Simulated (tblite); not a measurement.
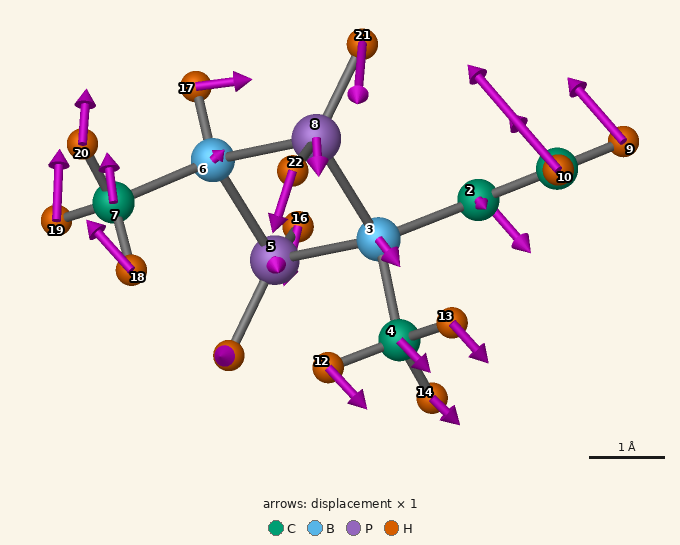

This is a relaxation of C$_{4}$H$_{14}$B$_{2}$P$_{2}$. The starting structure is drawn; purple arrows show the displacements, at their true length. The two geometries are superimposed by the best rigid fit.

Style: ball-and-stick. Shown at a tilt.

Computed with GFN2-xTB geometry optimisation, gas phase (tblite). 

**Atoms of which element are displaced furthest, and by how much?**

Hydrogen: up to 2.06 Å, against 1.10 Å for carbon.

**What happened in the run?**

The atom that moves furthest after the best rigid fit is an H atom (2.06 Å). By element the largest moves are H 2.06 Å, C 1.10 Å, P 0.58 Å, B 0.51 Å. Some distances before and after: B–P 1.890 → 1.994 Å, B–P 1.887 → 1.970 Å, C–H 1.125 → 1.089 Å, H–P 1.418 → 1.390 Å. Among the angles between lasting bonds that change: H–P–H 117.1° → 95.8°, P–B–P 99.0° → 85.5°, B–P–H 113.0° → 125.1°. Among other motions, torsion angles change about B–C by about 70°. The energy falls by 103.0 kJ/mol in 275 geometry steps. Cost: 2.2 s on 1 thread of Arm Neoverse V2, on a shared host.
